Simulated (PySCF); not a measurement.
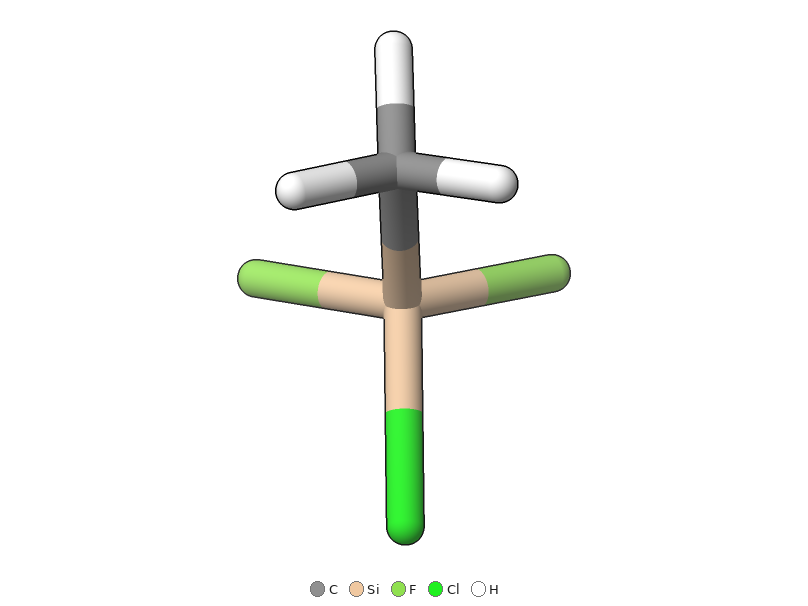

Source: calculation with PySCF.

The picture shows a molecular structure as a stick model.

### Count the atoms of each element.

CH₃ClF₂Si, 8 atoms: 1 carbon, 3 hydrogen, 1 chlorine, 2 fluorine and 1 silicon.

### How many bonds of each kind are drawn?

3 C–H, 2 F–Si, 1 C–Si, 1 Cl–Si.

### Write the SMILES.

C[Si](F)(F)Cl

### Describe its rings.

It has no ring.

Run time: the PBE0-D3(BJ)/def2-SVP geometry optimisation behind this (8 atoms in its input) needed 34 s of wall time on one thread (processor not recorded).
